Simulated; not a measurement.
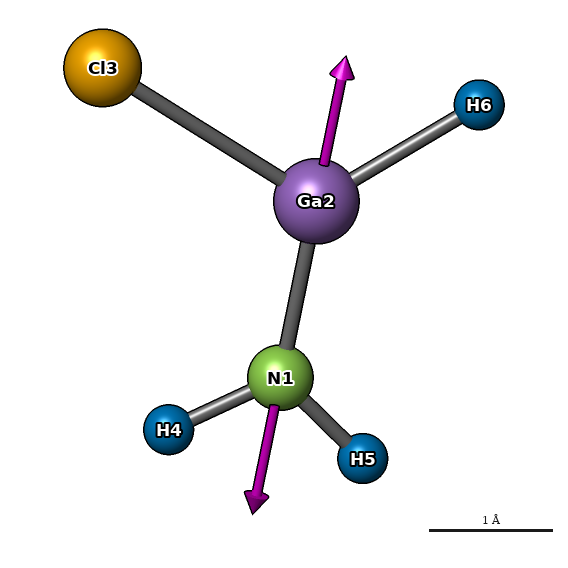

Arrows show the forces on the atoms, 0.08 Å of arrow for 1 eV/Å; forces under a tenth of the largest aren't drawn. Level of theory: PBE0-D4/def2-TZVP.

> Along which bond is the force strongest?

N1–Ga2, now 1.548 Å: the forces push its atoms apart, so a first step downhill lengthens it.

List the force components in the frame of the picture (x right, y up, z towards the viewer), in eV/Å.

| atom | Fx | Fy | Fz |
| --- | --- | --- | --- |
| N1 | −2.29 | −11.23 | −3.73 |
| Ga2 | 2.29 | 11.23 | 3.72 |
| Cl3 | 0.00 | 0.00 | 0.00 |
| H4 | 0.00 | 0.00 | 0.00 |
| H5 | 0.00 | 0.00 | 0.00 |
| H6 | 0.00 | 0.00 | 0.00 |

Run time: the run behind this (6 atoms in its input) needed 16 s on 2 threads (processor not recorded). The program was a development build.
